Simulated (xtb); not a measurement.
B3NH7: geometry relaxation (part 1 of 5)

System: B3NH7, multiplicity 2.
Method: GFN2-xTB (xtb 6.7.1).

The geometry comes from this level: GFN2-xTB.

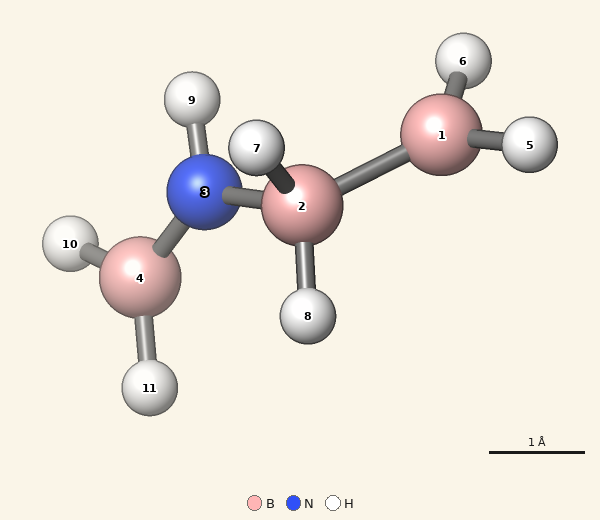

*The starting structure (ball-and-stick view, seen at a tilt; atoms are numbered from 1 in the order of the input).*

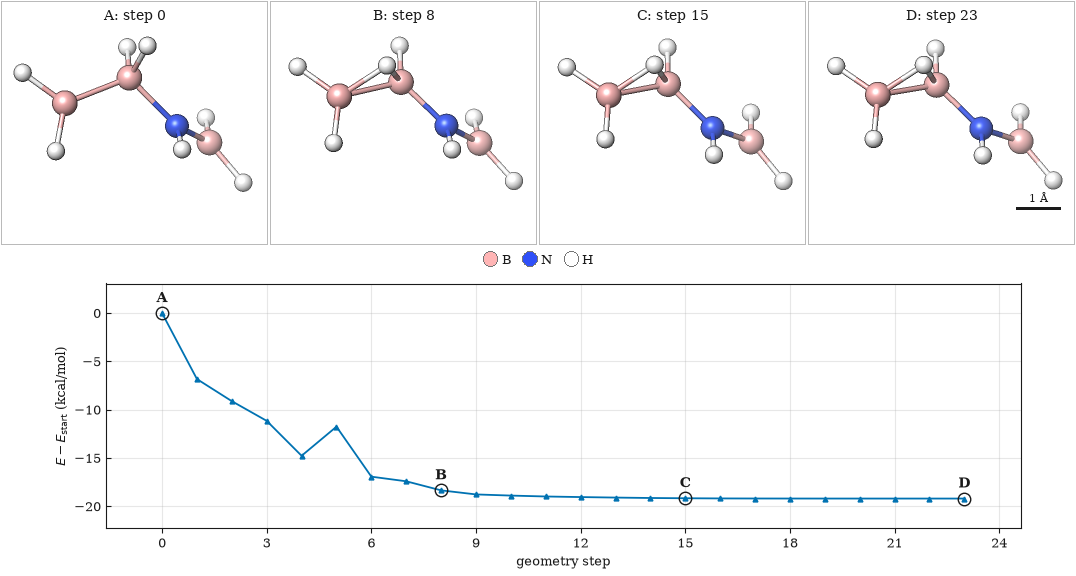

*Frames of the relaxation (ball-and-stick view, seen at a tilt) above the curves, on which the letters mark them (steps are counted from 0).*

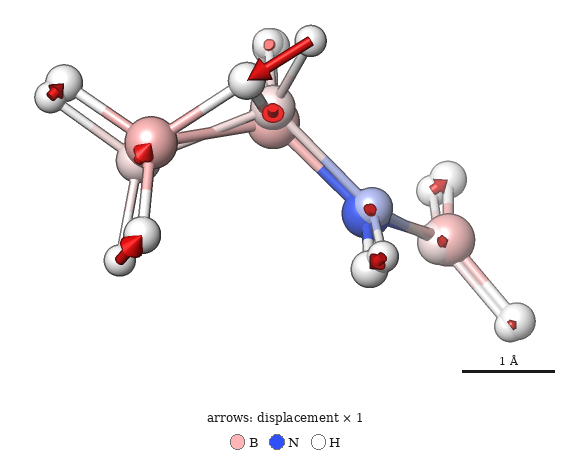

*Start (faint) and end (solid) with the displacements as red arrows, at true length (ball-and-stick view, seen at a tilt). The two geometries are laid on each other by the best rigid fit.*

After 23 geometry steps the energy has fallen by 19.2 kcal/mol. The atom that moves furthest after the best rigid fit is H7 (0.83 Å). Largest moves by element: H 0.83 Å, B 0.31 Å, N 0.12 Å. Distances before and after: B1–H7 2.333 → 1.284 Å, B2–H7 1.245 → 1.404 Å, B2–N3 1.567 → 1.431 Å, B2–H8 1.217 → 1.169 Å. New bonds form: B1–H7 (2.33 → 1.28 Å). Among the angles that change: B1–B2–H7 104.8° → 47.8°, N3–B2–H8 108.7° → 119.3°, H7–B2–H8 106.4° → 114.5°. (Atoms are counted from 1 in the order of the input.)

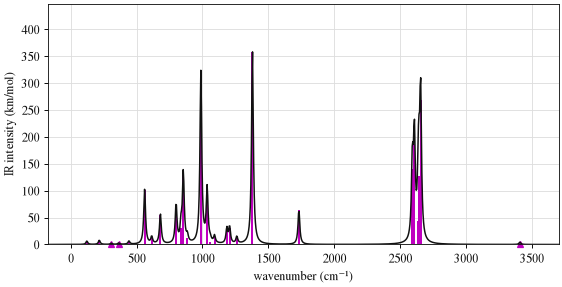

*Harmonic infrared spectrum, unscaled: sticks (degenerate modes added up, dark ones marked on the axis) with a Lorentzian envelope of 16 cm⁻¹ full width, scaled to the tallest stick.*

27 modes from 123 to 3410 cm⁻¹, none imaginary. The strongest line is at 1380 cm⁻¹ (358 km/mol).

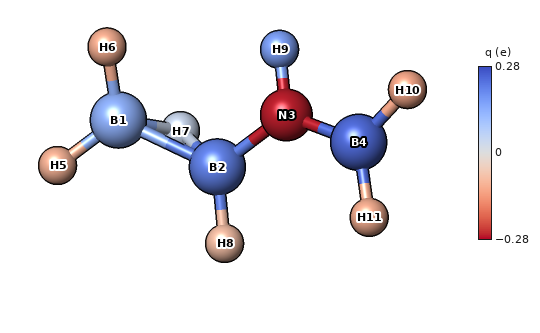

*Mulliken charges, as the colour of each atom (ball-and-stick view, seen at a tilt; atoms are numbered from 1 in the order of the input).*

By element: B +0.13 to +0.24, N −0.27 and H −0.12 to +0.16 e.

The input and output of the run follow.

Input file (geo.gen)
```
11 C
 B N H
   1  1     -0.96244000      1.66940000      0.16854000
   2  1     -0.11369000      0.48625000     -0.66830000
   3  2      0.63311000     -0.54072000      0.24969000
   4  1      0.58241000     -1.89509000      0.36055000
   5  3     -1.67181000      2.46208000     -0.37826000
   6  3     -0.86151000      1.91257000      1.33720000
   7  3      0.76721000      1.10717000     -1.29223000
   8  3     -0.75489000     -0.12929000     -1.50015000
   9  3      1.24184000     -0.04724000      0.89010000
  10  3      1.25019000     -2.47446000      1.17943000
  11  3     -0.11042000     -2.55067000     -0.34658000
```

Run as:
```bash
xtb --gfn 2 --uhf 1 --cma --ohess vtight -P 1 -- geo.gen | tee geo.out
```

What the program printed
```
* xtb version 6.7.1
   ID    Z sym.   atoms
    1    5 B      1, 2, 4
    2    7 N      3
    3    1 H      5-11

           -------------------------------------------------
          |                Calculation Setup                |
           -------------------------------------------------

          program call               : xtb --gfn 2 --uhf 1 --cma --ohess vtight -P 1 -- geo.gen
          coordinate file            : geo.gen
          omp threads                :                     1

           -------------------------------------------------
          |                 G F N 2 - x T B                 |
           -------------------------------------------------

      * Hamiltonian:
        H0-scaling (s, p, d)           1.850000    2.230000    2.230000
        zeta-weighting                 0.500000
      * Dispersion:
        s8                             2.700000
        a1                             0.520000
        a2                             5.000000
        s9                             5.000000
      * Repulsion:
        kExp                           1.500000    1.000000
        rExp                           1.000000
      * Coulomb:
        alpha                          2.000000
        third order                    shell-resolved
        anisotropic                    true
        a3                             3.000000
        a5                             4.000000
        cn-shift                       1.200000
        cn-exp                         4.000000
        max-rad                        5.000000

          ...................................................
          :                      SETUP                      :
          :.................................................:
          :  # basis functions                  23          :
          :  # atomic orbitals                  23          :
          :  # shells                           15          :
          :  # electrons                        21          :
          :  max. iterations                   250          :
          :  Hamiltonian                  GFN2-xTB          :
          :  restarted?                      false          :
          :  GBSA solvation                  false          :
          :  PC potential                    false          :
          :  electronic temp.          300.0000000     K    :
          :  accuracy                    1.0000000          :
          :  -> integral cutoff          0.2500000E+02      :
          :  -> integral neglect         0.1000000E-07      :
          :  -> SCF convergence          0.1000000E-05 Eh   :
          :  -> wf. convergence          0.1000000E-03 e    :
          :  Broyden damping             0.4000000          :
          :  net charge                          0          :
          :  unpaired electrons                  1          :
          ...................................................

 iter      E             dE          RMSdq      gap      omega  full diag
   1     -9.9176106 -0.991761E+01  0.115E+01    2.90       0.0  T
   2    -10.0968458 -0.179235E+00  0.841E+00    1.14       1.0  T
   3    -10.1026850 -0.583919E-02  0.518E+00    2.79       1.0  T
   4    -10.2525822 -0.149897E+00  0.171E+00    2.55       1.0  T
   5    -10.2588786 -0.629640E-02  0.650E-01    2.42       1.0  T
   6    -10.2592867 -0.408117E-03  0.364E-01    2.43       1.0  T
   7    -10.2593641 -0.774630E-04  0.176E-01    2.47       1.0  T
   8    -10.2595877 -0.223574E-03  0.369E-02    2.42       1.0  T
   9    -10.2595846  0.311876E-05  0.274E-02    2.41       1.1  T
  10    -10.2595903 -0.573396E-05  0.103E-02    2.42       2.9  T
  11    -10.2595917 -0.133820E-05  0.276E-03    2.42      10.9  T
  12    -10.2595917 -0.393867E-07  0.734E-04    2.42      41.1  T
  13    -10.2595917 -0.339134E-08  0.199E-04    2.42     151.9  T

   *** convergence criteria satisfied after 13 iterations ***

         #    Occupation            Energy/Eh            Energy/eV
      -------------------------------------------------------------
         1        2.0000           -0.5794563             -15.7678
       ...           ...                  ...                  ...
         5        2.0000           -0.4602860             -12.5250
         6        2.0000           -0.4474250             -12.1751
         7        2.0000           -0.4327823             -11.7766
         8        2.0000           -0.4231556             -11.5146
         9        2.0000           -0.3963759             -10.7859
        10        2.0000           -0.3898839             -10.6093
        11        1.0000           -0.3657622              -9.9529 (HOMO)
        12                         -0.2767655              -7.5312 (LUMO)
        13                         -0.1717394              -4.6733
        14                          0.0507038               1.3797
        15                          0.1357253               3.6933
        16                          0.2073922               5.6434
       ...                                ...                  ...
        23                          0.5470370              14.8856
      -------------------------------------------------------------
                  HL-Gap            0.0889966 Eh            2.4217 eV
             Fermi-level           -0.3495432 Eh           -9.5116 eV

 SCC (total)                   0 d,  0 h,  0 min,  0.004 sec
 SCC setup                      ...        0 min,  0.000 sec (  1.808%)
 Dispersion                     ...        0 min,  0.000 sec (  0.790%)
 classical contributions        ...        0 min,  0.000 sec (  0.384%)
 integral evaluation            ...        0 min,  0.000 sec ( 12.207%)
 iterations                     ...        0 min,  0.002 sec ( 54.868%)
 molecular gradient             ...        0 min,  0.001 sec ( 27.623%)
 printout                       ...        0 min,  0.000 sec (  2.096%)

         :::::::::::::::::::::::::::::::::::::::::::::::::::::
         ::                     SUMMARY                     ::
         :::::::::::::::::::::::::::::::::::::::::::::::::::::
         :: total energy             -10.149047914440 Eh    ::
         :: gradient norm              0.090900580541 Eh/a0 ::
         :: HOMO-LUMO gap              2.421721419064 eV    ::
         ::.................................................::
         :: SCC energy               -10.259589309419 Eh    ::
         :: -> isotropic ES            0.061917109228 Eh    ::
         :: -> anisotropic ES          0.009092326873 Eh    ::
         :: -> anisotropic XC          0.004713672174 Eh    ::
         :: -> dispersion             -0.004698189348 Eh    ::
         :: repulsion energy           0.110541394978 Eh    ::
         :: add. restraining           0.000000000000 Eh    ::
         :: total charge               0.000000000000 e     ::
         :::::::::::::::::::::::::::::::::::::::::::::::::::::

      -----------------------------------------------------------
     |                   =====================                   |
     |                        A N C O P T                        |
     |                   =====================                   |
     |               Approximate Normal Coordinate               |
     |                Rational Function Optimizer                |
      -----------------------------------------------------------
      -----------------------------------------------------------
     |                   =====================                   |
     |                        A N C O P T                        |
     |                   =====================                   |
     |               Approximate Normal Coordinate               |
     |                Rational Function Optimizer                |
      -----------------------------------------------------------

          ...................................................
          :                      SETUP                      :
          :.................................................:
          :   optimization level         verytight          :
          :   max. optcycles                   220          :
          :   ANC micro-cycles                  20          :
          :   degrees of freedom                27          :
          :.................................................:
          :   RF solver                   davidson          :
          :   write xtbopt.log                true          :
          :   linear?                        false          :
          :   energy convergence         0.1000000E-06 Eh   :
          :   grad. convergence          0.2000000E-03 Eh/α :
          :   maxmium RF displ.          1.0000000          :
          :   Hlow (freq-cutoff)         0.1000000E-01      :
          :   Hmax (freq-cutoff)         5.0000000          :
          :   S6 in model hess.         20.0000000          :
          ...................................................

generating ANC from exact Hessian ...
Using Lindh-Hessian (1995)
 Shifting diagonal of input Hessian by    8.2826909863874497E-003
 Lowest  eigenvalues of input Hessian
    0.000000    0.000000    0.000000    0.000000    0.000000    0.000000
    0.010000    0.010138    0.011158    0.014957    0.017478    0.022393
    0.028426    0.032945    0.034800    0.036762    0.041767    0.048186
 Highest eigenvalues
    0.687330    0.756441    0.810388    0.867931    1.310432    1.702855

........................................................................
.............................. CYCLE    1 ..............................
........................................................................

 iter      E             dE          RMSdq      gap      omega  full diag
   1    -10.2595917 -0.102596E+02  0.130E-04    2.42       0.0  T
   2    -10.2595917  0.701217E-10  0.156E-04    2.42     193.3  T
   3    -10.2595917 -0.276469E-09  0.285E-05    2.42    1057.6  T
     SCC iter.                  ...        0 min,  0.001 sec
     gradient                   ...        0 min,  0.001 sec
 * total energy  :   -10.1490479 Eh     change       -0.4036593E-09 Eh
   gradient norm :     0.0909019 Eh/α   predicted     0.0000000E+00 (-100.00%)
   displ. norm   :     0.4563845 α      lambda       -0.1716230E-01
   maximum displ.:     0.3155116 α      in ANC's #9, #7, #10, ...

........................................................................
.............................. CYCLE    2 ..............................
........................................................................

 iter      E             dE          RMSdq      gap      omega  full diag
   1    -10.2732684 -0.102733E+02  0.995E-01    2.16       0.0  T
   2    -10.2733693 -0.100926E-03  0.603E-01    2.17       1.0  T
   3    -10.2728456  0.523731E-03  0.239E-01    2.15       1.0  T
   4    -10.2734600 -0.614403E-03  0.327E-02    2.16       1.0  T
   5    -10.2734627 -0.273489E-05  0.202E-02    2.17       1.5  T
   6    -10.2734643 -0.152116E-05  0.862E-03    2.16       3.5  T
   7    -10.2734648 -0.520222E-06  0.239E-03    2.16      12.6  T
   8    -10.2734648 -0.385869E-07  0.941E-04    2.16      32.0  T
   9    -10.2734648 -0.142336E-08  0.273E-04    2.16     110.4  T
     SCC iter.                  ...        0 min,  0.001 sec
     gradient                   ...        0 min,  0.001 sec
 * total energy  :   -10.1599195 Eh     change       -0.1087160E-01 Eh
   gradient norm :     0.0457792 Eh/α   predicted    -0.1036849E-01 (  -4.63%)
   displ. norm   :     0.5682708 α      lambda       -0.1157967E-01
   maximum displ.:     0.3158843 α      in ANC's #4, #5, #9, ...

........................................................................
.............................. CYCLE    3 ..............................
........................................................................

 iter      E             dE          RMSdq      gap      omega  full diag
   1    -10.2864202 -0.102864E+02  0.138E+00    2.06       0.0  T
   2    -10.2865645 -0.144332E-03  0.887E-01    2.20       1.0  T
   3    -10.2837027  0.286178E-02  0.507E-01    1.97       1.0  T
   4    -10.2869831 -0.328039E-02  0.487E-02    2.15       1.0  T
   5    -10.2869913 -0.822036E-05  0.185E-02    2.13       1.6  T
   6    -10.2869943 -0.296889E-05  0.867E-03    2.13       3.5  T
   7    -10.2869947 -0.418010E-06  0.239E-03    2.14      12.6  T
   8    -10.2869947 -0.618380E-09  0.633E-04    2.14      47.6  T
   9    -10.2869947 -0.198526E-08  0.330E-04    2.14      91.4  T
     SCC iter.                  ...        0 min,  0.001 sec
     gradient                   ...        0 min,  0.001 sec
 * total energy  :   -10.1635663 Eh     change       -0.3646821E-02 Eh
   gradient norm :     0.0266217 Eh/α   predicted    -0.7659553E-02 ( 110.03%)
   displ. norm   :     0.2822901 α      lambda       -0.4560251E-02
   maximum displ.:     0.1577312 α      in ANC's #8, #3, #12, ...

........................................................................
.............................. CYCLE    4 ..............................
........................................................................
```

Time and hardware: the xtb run behind this (11 atoms in its input) took 0.27 s on one thread of Intel Xeon Platinum 8375C (Ice Lake). The host was shared with other jobs, which can slow a run.
